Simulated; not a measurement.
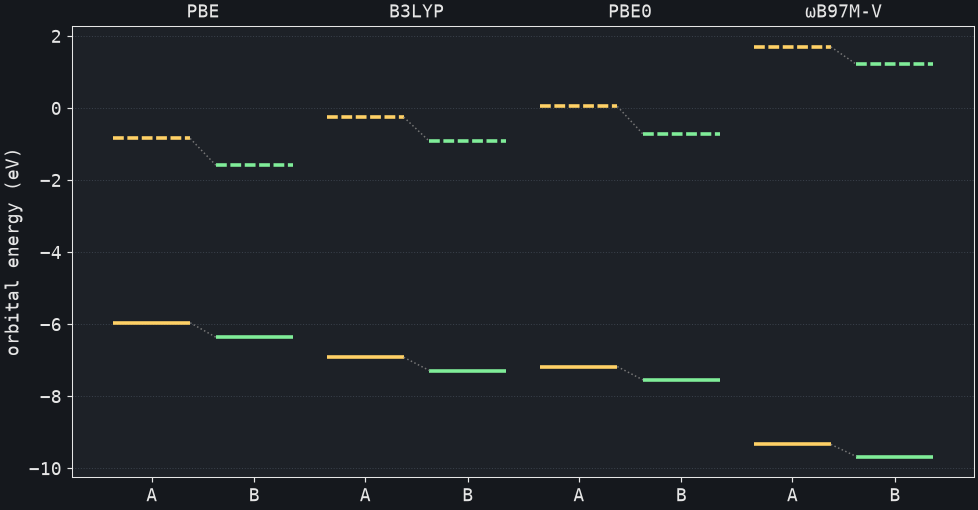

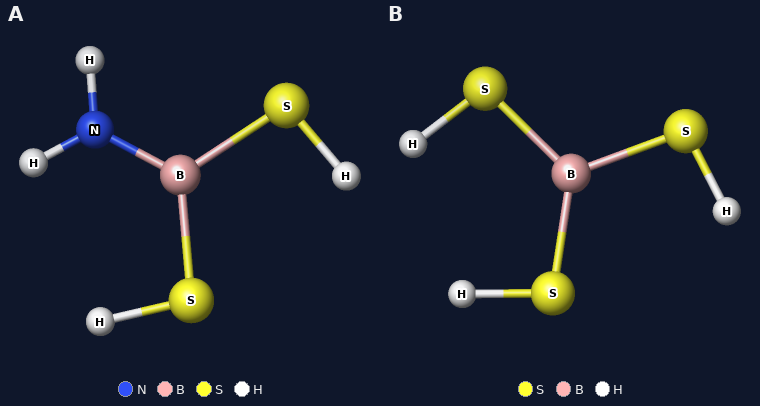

One change: A, BNH₄S₂ (SMILES NB(S)S), becomes B, BH₃S₃ (SMILES SB(S)S). NH₂ on B is replaced by SH. HOMO (solid) and LUMO (dashed) computed in def2-TZVPP at PBE0-D4/def2-TZVP geometries, both minima by their frequencies, gas phase. Empty levels above zero depend strongly on the basis.

Q: What does the change do to HOMO and LUMO?

A: PBE: the HOMO falls by 0.40 eV, the LUMO falls by 0.74 eV, and the separation goes from 5.12 to 4.77 eV. B3LYP: the HOMO falls by 0.37 eV, the LUMO falls by 0.67 eV, and the separation goes from 6.67 to 6.37 eV. PBE0: the HOMO falls by 0.37 eV, the LUMO falls by 0.77 eV, and the separation goes from 7.22 to 6.82 eV. ωB97M-V: the HOMO falls by 0.34 eV, the LUMO falls by 0.49 eV, and the separation goes from 11.04 to 10.89 eV.

Q: Do the functionals agree on the effect?

A: They agree on the direction for both levels; the HOMO shift lies between −0.40 and −0.34 eV and the LUMO shift between −0.77 and −0.49 eV, while the separations themselves differ by up to 6.1 eV between functionals.
